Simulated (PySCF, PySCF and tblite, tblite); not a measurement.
# C₅H₈OS: a path driven as rotation about a bond, and NMR exchange, part 2 of 2

PySCF and tblite. Atoms count from 0. Earlier steps stand in the parts before.

### Step 9. The path in numbers

What the job is given:

```
{"job": {"smiles": "CC(=O)C=C(C)S", "charge": 0, "mult": 1, "motion": "rotation", "what": "diene or enone", "atoms": [1, 3], "drives": [{"terms": [["t", [0, 1, 3, 4], 0.25], ["t", [0, 1, 3, 10], 0.25], ["t", [2, 1, 3, 4], 0.25], ["t", [2, 1, 3, 10], 0.25]], "by": 180, "n": 12}], "study": "path", "level": {"kind": "nmr", "xc": "BP86", "basis": "pcSseg-1"}, "fields": [60, 360, 700], "first": 3, "seed": 69, "kind": "path"}, "charge": 0, "multiplicity": 1}
C     -2.578196     0.434522     0.288394
C     -1.257358    -0.279089     0.111849
O     -1.191625    -1.490135     0.035671
C     -0.114619     0.631156     0.046698
C      1.173919     0.279412    -0.106121
C      1.698743    -1.104249    -0.239255
S      2.373221     1.575564    -0.155805
H     -3.387937    -0.288925     0.328293
H     -2.562235     1.014972     1.208690
H     -2.740512     1.118604    -0.542134
H     -0.351682     1.682812     0.131593
H      2.403577    -1.320182     0.564147
H      2.218730    -1.221396    -1.190442
H      0.875055    -1.811975    -0.192583
H      3.436505     0.786898    -0.310908
```

Output:

```text
stationary points (kcal/mol above the start)
  n  kind          group   xTB      DFT    lowest mode
  0  minimum      Cs       0.00     0.00      58.8
  1  saddle       C1       6.61     8.98     -58.0
  2  minimum      C1       5.71     5.08      35.7

GFN2-xTB energies: T/K, barrier G, reaction G (kcal/mol), k forward, k back (1/s)
 150.00     6.05     5.71   9.53e+03   9.93e+11
 200.00     6.09     5.71   1.82e+06   1.59e+12
 250.00     6.15     5.71   4.38e+07   2.17e+12
 298.15     6.21     5.72   3.48e+08    2.7e+12
 350.00     6.29     5.72   1.73e+09   3.22e+12
 400.00     6.37     5.72   5.53e+09   3.69e+12
 500.00     6.55     5.72   2.85e+10   4.52e+12

BP86/pcSseg-1 + D3(BJ) energies: T/K, barrier G, reaction G (kcal/mol), k forward, k back (1/s)
 150.00     8.43     5.08       3.31   4.18e+07
 200.00     8.47     5.08   4.63e+03   8.31e+08
 250.00     8.52     5.09   3.68e+05   5.14e+09
 298.15     8.59     5.09   6.31e+06    1.7e+10
 350.00     8.66     5.09   5.69e+07   4.29e+10
 400.00     8.74     5.09   2.79e+08   8.44e+10
 500.00     8.93     5.09   2.61e+09    2.2e+11
```

Barriers by level (kcal/mol; entropies in cal/(mol K)). Zero-point and thermal terms come from xTB in every row. ΔG‡ leaves symmetry out; the rate counts equivalent paths (a factor of 2); effective ΔG‡, where given, is the barrier that would give that rate by Eyring's equation alone:

| level | ΔE‡ | with zero-point | ΔH‡ | ΔS‡ | ΔG‡ (298 K) | ΔE of reaction | k at 298 K (1/s) | effective ΔG‡ |
| --- | --- | --- | --- | --- | --- | --- | --- | --- |
| GFN2-xTB | 6.61 | 5.99 | 5.72 | -1.7 | 6.21 | 5.71 | 3.5e+08 | 5.80 |
| BP86/pcSseg-1 + D3(BJ) | 8.98 | 8.37 | 8.09 | -1.7 | 8.59 | 5.08 | 6.3e+06 | 8.18 |

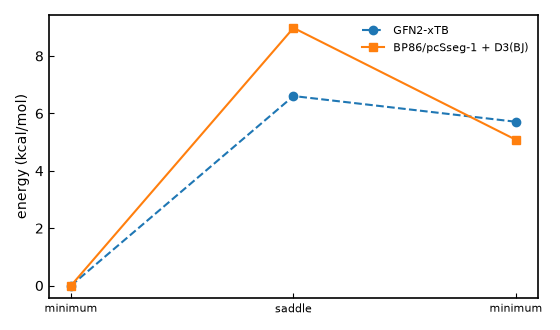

The xTB stationary points, at both levels.

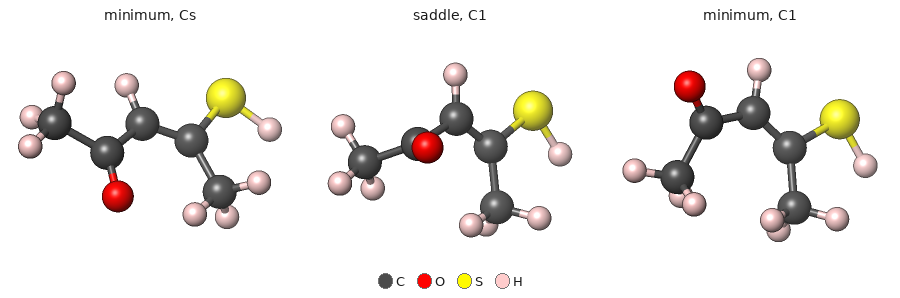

The stationary points in order.

Sites that the driver pairs across this motion, and where their lines would merge (no couplings; faster rotations or exchange between molecules can average them sooner):

```csv
nucleus,sites: shielding (ppm),proton frequency (MHz),spread (Hz),coalescence (K),lines at 298 K
17O,O2: -264.2; O2 (end): -332.3,700,6462,not given,–
13C,C4: 15.2; C4 (end): 25.4,700,1793,not given,–
13C,C3: 60.1; C3 (end): 49.9,700,1788,not given,–
13C,C5: 157.6; C5 (end): 152.9,700,813,not given,–
13C,C0: 146.2; C0 (end): 149.6,700,595,not given,–
1H,"H11, H12, H13: 28.75; H11, H12, H13 (end): 29.32",700,400,not given,–
1H,H10: 25.42; H10 (end): 25.64,700,150,not given,–
1H,H14: 28.75; H14 (end): 28.67,700,58,not given,–
```

A dash: the driver gave no coalescence for this row (it judged the minor form too scarce).

Rows that set an atom against itself at the end compare its shielding in the two forms.

Lines of quadrupolar nuclei are broad, so their coalescence could hardly be seen.

### Step 10. Shieldings, start: BP86/pcSseg-1 in dimethylsulfoxide

What the job is given:

```
{"job": {"kind": "nmr", "xc": "BP86", "basis": "pcSseg-1", "solvent": "dimethylsulfoxide", "pop": false}, "charge": 0, "multiplicity": 1}
C     -2.578196     0.434522     0.288394
C     -1.257358    -0.279089     0.111849
O     -1.191625    -1.490135     0.035671
C     -0.114619     0.631156     0.046698
C      1.173919     0.279412    -0.106121
C      1.698743    -1.104249    -0.239255
S      2.373221     1.575564    -0.155805
H     -3.387937    -0.288925     0.328293
H     -2.562235     1.014972     1.208690
H     -2.740512     1.118604    -0.542134
H     -0.351682     1.682812     0.131593
H      2.403577    -1.320182     0.564147
H      2.218730    -1.221396    -1.190442
H      0.875055    -1.811975    -0.192583
H      3.436505     0.786898    -0.310908
```

Output:

```text
coarse grid: 13104 points
cycle   1  E = -668.5102331664  dE =  7.907e-01  |g| = 9.168e-01  |ddm| = 3.639e+00
cycle   2  E = -667.6625490055  dE =  8.477e-01  |g| = 2.105e+00  |ddm| = 4.030e+00
cycle   3  E = -668.6388796390  dE = -9.763e-01  |g| = 4.256e-01  |ddm| = 3.624e+00
cycle   4  E = -668.6796643227  dE = -4.078e-02  |g| = 1.046e-01  |ddm| = 4.667e-01
cycle   5  E = -668.6816343280  dE = -1.970e-03  |g| = 5.712e-02  |ddm| = 1.410e-01
cycle   6  E = -668.6824085366  dE = -7.742e-04  |g| = 1.632e-02  |ddm| = 6.505e-02
cycle   7  E = -668.6824628257  dE = -5.429e-05  |g| = 8.315e-03  |ddm| = 2.014e-02
cycle   8  E = -668.6824796451  dE = -1.682e-05  |g| = 1.802e-03  |ddm| = 9.121e-03
cycle   9  E = -668.6824804872  dE = -8.420e-07  |g| = 4.294e-04  |ddm| = 2.275e-03
final grid: 121976 points
cycle  10  E = -668.7597736527  dE = -4.666e-05  |g| = 8.889e-03  |ddm| = 5.455e-02
cycle  11  E = -668.7596900610  dE =  8.359e-05  |g| = 2.210e-02  |ddm| = 2.542e-02
cycle  12  E = -668.7597881623  dE = -9.810e-05  |g| = 2.823e-03  |ddm| = 2.050e-02
cycle  13  E = -668.7597899528  dE = -1.791e-06  |g| = 2.969e-04  |ddm| = 2.755e-03
cycle  14  E = -668.7597899653  dE = -1.255e-08  |g| = 1.609e-04  |ddm| = 5.484e-04
cycle  15  E = -668.7597899723  dE = -6.998e-09  |g| = 4.692e-05  |ddm| = 2.251e-04
cycle  16  E = -668.7597899728  dE = -4.827e-10  |g| = 2.078e-05  |ddm| = 5.529e-05
converged SCF energy = -668.7597899728

GIAO shielding tensors (ppm)
atom      isotropic    diamagn.    paramagn.     s11        s22        s33       span
  0 C      145.472     252.630    -107.158    120.780    130.220    185.417     64.637
  1 C      -14.967     247.019    -261.986    -88.387    -48.373     91.860    180.247
  2 O     -218.351     405.868    -624.219   -717.820   -282.819    345.587   1063.407
  3 C       59.342     259.500    -200.158    -37.813     78.206    137.633    175.445
  4 C       10.407     262.606    -252.199    -73.068    -26.873    131.162    204.230
  5 C      157.648     250.622     -92.975    136.378    153.585    182.980     46.602
  6 S      415.637    1056.622    -640.984    237.730    332.495    676.686    438.955
  7 H       30.022      28.655       1.367     27.169     28.497     34.398      7.229
  8 H       29.009      29.385      -0.376     25.986     28.827     32.214      6.227
  9 H       29.011      29.387      -0.377     25.983     28.838     32.211      6.228
 10 H       25.129      34.829      -9.700     20.715     22.647     32.026     11.311
 11 H       29.697      29.740      -0.044     25.913     28.665     34.512      8.598
 12 H       29.694      29.736      -0.042     25.920     28.647     34.514      8.594
 13 H       26.609      32.081      -5.472     18.932     26.819     34.075     15.143
 14 H       27.726      29.354      -1.629     22.076     27.219     33.882     11.805
```

Wall time 14 s (1 thread of Arm Neoverse V1, shared host); peak memory 0.69 GiB.

In short: HOMO -5.72 eV, LUMO -2.46 eV; dipole 3.05 D.

### Step 11. Single-point energy, saddle of leg 1: BP86/pcSseg-1 in dimethylsulfoxide

What the job is given:

```
{"job": {"kind": "sp", "xc": "BP86", "basis": "pcSseg-1", "solvent": "dimethylsulfoxide", "pop": false}, "charge": 0, "multiplicity": 1}
C     -2.178350     0.085525    -0.190303
C     -1.210801    -0.132627     0.947477
O     -1.429044    -0.876373     1.867948
C      0.021937     0.704554     0.851335
C      1.099924     0.381094     0.147217
C      1.263240    -0.880138    -0.635488
S      2.475705     1.508127     0.104124
H     -3.009627    -0.611302    -0.120518
H     -2.556470     1.105038    -0.133725
H     -1.668847    -0.026477    -1.144333
H     -0.006754     1.618689     1.427763
H      2.145741    -1.422589    -0.296319
H      1.385934    -0.660639    -1.696782
H      0.395909    -1.522461    -0.502160
H      3.271502     0.729577    -0.626236
```

Output:

```text
coarse grid: 13104 points
cycle   1  E = -668.5031824055  dE =  7.806e-01  |g| = 9.018e-01  |ddm| = 3.619e+00
cycle   2  E = -667.8358914026  dE =  6.673e-01  |g| = 1.979e+00  |ddm| = 2.849e+00
cycle   3  E = -668.6304159920  dE = -7.945e-01  |g| = 4.053e-01  |ddm| = 2.409e+00
cycle   4  E = -668.6670981138  dE = -3.668e-02  |g| = 8.277e-02  |ddm| = 3.903e-01
cycle   5  E = -668.6681446293  dE = -1.047e-03  |g| = 5.375e-02  |ddm| = 1.321e-01
cycle   6  E = -668.6688748533  dE = -7.302e-04  |g| = 1.671e-02  |ddm| = 6.472e-02
cycle   7  E = -668.6689376627  dE = -6.281e-05  |g| = 6.163e-03  |ddm| = 1.873e-02
cycle   8  E = -668.6689462747  dE = -8.612e-06  |g| = 1.291e-03  |ddm| = 5.689e-03
final grid: 121976 points
cycle   9  E = -668.7465198366  dE = -3.760e-05  |g| = 9.553e-03  |ddm| = 3.218e-02
cycle  10  E = -668.7464308492  dE =  8.899e-05  |g| = 2.326e-02  |ddm| = 2.337e-02
cycle  11  E = -668.7465356563  dE = -1.048e-04  |g| = 3.182e-03  |ddm| = 1.837e-02
cycle  12  E = -668.7465378766  dE = -2.220e-06  |g| = 3.145e-04  |ddm| = 2.342e-03
cycle  13  E = -668.7465378852  dE = -8.643e-09  |g| = 2.539e-04  |ddm| = 4.924e-04
cycle  14  E = -668.7465379020  dE = -1.676e-08  |g| = 2.858e-05  |ddm| = 2.312e-04
cycle  15  E = -668.7465379022  dE = -2.044e-10  |g| = 6.623e-06  |ddm| = 3.591e-05
converged SCF energy = -668.7465379022
```

Wall time 8.1 s (1 thread of Arm Neoverse V1, shared host); peak memory 0.6 GiB.

This run: HOMO -5.54 eV, LUMO -1.93 eV; dipole 4.04 D.

### Step 12. Shieldings, end: BP86/pcSseg-1 in dimethylsulfoxide

What the job is given:

```
{"job": {"kind": "nmr", "xc": "BP86", "basis": "pcSseg-1", "solvent": "dimethylsulfoxide", "pop": false}, "charge": 0, "multiplicity": 1}
C     -1.987683    -0.163004    -0.233865
C     -1.322725     0.323538     1.034895
O     -1.955065     0.439278     2.063484
C      0.089139     0.725636     0.992950
C      1.090148     0.320717     0.199000
C      1.067157    -0.735900    -0.853095
S      2.656894     1.110438     0.444419
H     -1.923301    -1.249014    -0.285419
H     -3.042986     0.097828    -0.189966
H     -1.535460     0.270511    -1.119984
H      0.330825     1.443108     1.768531
H      1.968681    -1.345250    -0.795960
H      1.030648    -0.281452    -1.844338
H      0.209123    -1.388442    -0.735431
H      3.315669     0.452845    -0.510736
```

Output:

```text
coarse grid: 13104 points
cycle   1  E = -668.5040966748  dE =  7.842e-01  |g| = 9.202e-01  |ddm| = 3.652e+00
cycle   2  E = -667.6236717734  dE =  8.804e-01  |g| = 2.137e+00  |ddm| = 3.815e+00
cycle   3  E = -668.6237977094  dE = -1.000e+00  |g| = 4.617e-01  |ddm| = 3.430e+00
cycle   4  E = -668.6735935624  dE = -4.980e-02  |g| = 1.073e-01  |ddm| = 5.278e-01
cycle   5  E = -668.6753881998  dE = -1.795e-03  |g| = 6.926e-02  |ddm| = 1.515e-01
cycle   6  E = -668.6764910832  dE = -1.103e-03  |g| = 1.981e-02  |ddm| = 7.198e-02
cycle   7  E = -668.6765785853  dE = -8.750e-05  |g| = 8.883e-03  |ddm| = 2.572e-02
cycle   8  E = -668.6765980227  dE = -1.944e-05  |g| = 1.839e-03  |ddm| = 1.011e-02
cycle   9  E = -668.6765988460  dE = -8.233e-07  |g| = 4.634e-04  |ddm| = 2.300e-03
final grid: 121976 points
cycle  10  E = -668.7538549021  dE = -5.372e-05  |g| = 9.241e-03  |ddm| = 3.898e-02
cycle  11  E = -668.7537656827  dE =  8.922e-05  |g| = 2.285e-02  |ddm| = 2.630e-02
cycle  12  E = -668.7538706159  dE = -1.049e-04  |g| = 3.110e-03  |ddm| = 2.157e-02
cycle  13  E = -668.7538726215  dE = -2.006e-06  |g| = 3.995e-04  |ddm| = 2.998e-03
cycle  14  E = -668.7538726501  dE = -2.854e-08  |g| = 2.312e-04  |ddm| = 6.905e-04
cycle  15  E = -668.7538726641  dE = -1.405e-08  |g| = 6.760e-05  |ddm| = 2.961e-04
cycle  16  E = -668.7538726652  dE = -1.040e-09  |g| = 2.576e-05  |ddm| = 7.592e-05
cycle  17  E = -668.7538726653  dE = -1.505e-10  |g| = 4.749e-06  |ddm| = 2.403e-05
converged SCF energy = -668.7538726653

GIAO shielding tensors (ppm)
atom      isotropic    diamagn.    paramagn.     s11        s22        s33       span
  0 C      148.852     253.748    -104.896    130.202    137.930    178.425     48.223
  1 C      -16.583     248.193    -264.776    -87.867    -54.560     92.679    180.546
  2 O     -262.164     400.885    -663.049   -781.084   -314.223    308.817   1089.901
  3 C       51.589     254.835    -203.246    -26.769     67.263    114.272    141.040
  4 C       15.770     262.722    -246.952    -76.119    -11.354    134.782    210.900
  5 C      152.643     251.510     -98.867    134.751    144.968    178.210     43.460
  6 S      423.813    1055.898    -632.085    243.596    323.877    703.966    460.369
  7 H       29.045      30.440      -1.395     25.924     29.084     32.127      6.202
  8 H       29.670      28.644       1.025     26.597     27.990     34.422      7.825
  9 H       29.135      32.551      -3.416     25.478     30.687     31.240      5.762
 10 H       25.646      32.506      -6.861     22.991     23.238     30.709      7.718
 11 H       29.437      30.145      -0.708     24.984     29.601     33.727      8.743
 12 H       28.909      30.458      -1.549     26.087     27.112     33.527      7.440
 13 H       28.856      33.079      -4.224     23.807     28.551     34.209     10.402
 14 H       27.565      28.992      -1.427     21.489     26.857     34.350     12.861
```

Wall time 16 s (1 thread of Arm Neoverse V1, shared host); peak memory 0.71 GiB.

Key values: HOMO -5.74 eV, LUMO -2.43 eV; dipole 6.47 D.

### Step 13. Second level: BP86/pcSseg-1 + D3(BJ), IEF-PCM dimethylsulfoxide

What the job is given:

```
{"job": {"smiles": "CC(=O)C=C(C)S", "charge": 0, "mult": 1, "motion": "rotation", "what": "diene or enone", "atoms": [1, 3], "drives": [{"terms": [["t", [0, 1, 3, 4], 0.25], ["t", [0, 1, 3, 10], 0.25], ["t", [2, 1, 3, 4], 0.25], ["t", [2, 1, 3, 10], 0.25]], "by": 180, "n": 12}], "study": "path", "level": {"kind": "nmr", "xc": "BP86", "basis": "pcSseg-1", "wide": true, "solvent": "dimethylsulfoxide"}, "fields": [60, 360, 700], "first": 3, "seed": 69, "kind": "pathvar"}, "charge": 0, "multiplicity": 1}
C     -2.578196     0.434522     0.288394
C     -1.257358    -0.279089     0.111849
O     -1.191625    -1.490135     0.035671
C     -0.114619     0.631156     0.046698
C      1.173919     0.279412    -0.106121
C      1.698743    -1.104249    -0.239255
S      2.373221     1.575564    -0.155805
H     -3.387937    -0.288925     0.328293
H     -2.562235     1.014972     1.208690
H     -2.740512     1.118604    -0.542134
H     -0.351682     1.682812     0.131593
H      2.403577    -1.320182     0.564147
H      2.218730    -1.221396    -1.190442
H      0.875055    -1.811975    -0.192583
H      3.436505     0.786898    -0.310908
```

Output:

```text
stationary points (kcal/mol above the start)
  n  kind          group   xTB      DFT    lowest mode
  0  minimum      Cs       0.00     0.00      58.8
  1  saddle       C1       6.61     7.92     -58.0
  2  minimum      C1       5.71     3.21      35.7

GFN2-xTB energies: T/K, barrier G, reaction G (kcal/mol), k forward, k back (1/s)
 150.00     6.05     5.71   9.53e+03   9.93e+11
 200.00     6.09     5.71   1.82e+06   1.59e+12
 250.00     6.15     5.71   4.38e+07   2.17e+12
 298.15     6.21     5.72   3.48e+08    2.7e+12
 350.00     6.29     5.72   1.73e+09   3.22e+12
 400.00     6.37     5.72   5.53e+09   3.69e+12
 500.00     6.55     5.72   2.85e+10   4.52e+12

BP86/pcSseg-1 + D3(BJ) energies: T/K, barrier G, reaction G (kcal/mol), k forward, k back (1/s)
 150.00     8.43     5.08       3.31   4.18e+07
 200.00     8.47     5.08   4.63e+03   8.31e+08
 250.00     8.52     5.09   3.68e+05   5.14e+09
 298.15     8.59     5.09   6.31e+06    1.7e+10
 350.00     8.66     5.09   5.69e+07   4.29e+10
 400.00     8.74     5.09   2.79e+08   8.44e+10
 500.00     8.93     5.09   2.61e+09    2.2e+11

BP86/pcSseg-1 + D3(BJ), IEF-PCM dimethylsulfoxide energies: T/K, barrier G, reaction G (kcal/mol), k forward, k back (1/s)
 150.00     7.36     3.22        117   2.83e+06
 200.00     7.41     3.22   6.73e+04    1.1e+08
 250.00     7.46     3.22   3.13e+06   1.02e+09
 298.15     7.52     3.22    3.8e+07   4.38e+09
 350.00     7.60     3.23   2.62e+08   1.35e+10
 400.00     7.68     3.23   1.06e+09   3.07e+10
 500.00     7.86     3.23   7.62e+09   9.82e+10
```

Barriers by level (kcal/mol; entropies in cal/(mol K)). Zero-point and thermal terms come from xTB in every row. ΔG‡ leaves symmetry out; the rate counts equivalent paths (a factor of 2); effective ΔG‡, where given, is the barrier that would give that rate by Eyring's equation alone:

| level | ΔE‡ | with zero-point | ΔH‡ | ΔS‡ | ΔG‡ (298 K) | ΔE of reaction | k at 298 K (1/s) | effective ΔG‡ |
| --- | --- | --- | --- | --- | --- | --- | --- | --- |
| GFN2-xTB | 6.61 | 5.99 | 5.72 | -1.7 | 6.21 | 5.71 | 3.5e+08 | 5.80 |
| BP86/pcSseg-1 + D3(BJ) | 8.98 | 8.37 | 8.09 | -1.7 | 8.59 | 5.08 | 6.3e+06 | 8.18 |
| BP86/pcSseg-1 + D3(BJ), IEF-PCM dimethylsulfoxide | 7.92 | 7.30 | 7.03 | -1.7 | 7.52 | 3.21 | 3.8e+07 | 7.11 |

### Step 14. What came out

This closing draws on all 2 parts.

| quantity | value |
| --- | --- |
| barrier (BP86/pcSseg-1 + D3(BJ)) | ΔE‡ 9.0, ΔG‡(298 K) 8.6 kcal/mol |
| barrier (GFN2-xTB) | ΔE‡ 6.6 kcal/mol |
| rate at 298 K | 6.3e+06 s⁻¹ |
| end of the path | 5.1 kcal/mol from the start |

**Reading.** DFT puts the top 9.0 kcal/mol above the start (xTB: 6.6); the rate from the DFT barrier is 6.3e+06 s⁻¹ at 298 K. An error of 1.4 kcal/mol changes that rate tenfold. BP86/pcSseg-1 + D3(BJ), IEF-PCM dimethylsulfoxide moves the barrier from 9.0 to 7.9 kcal/mol.
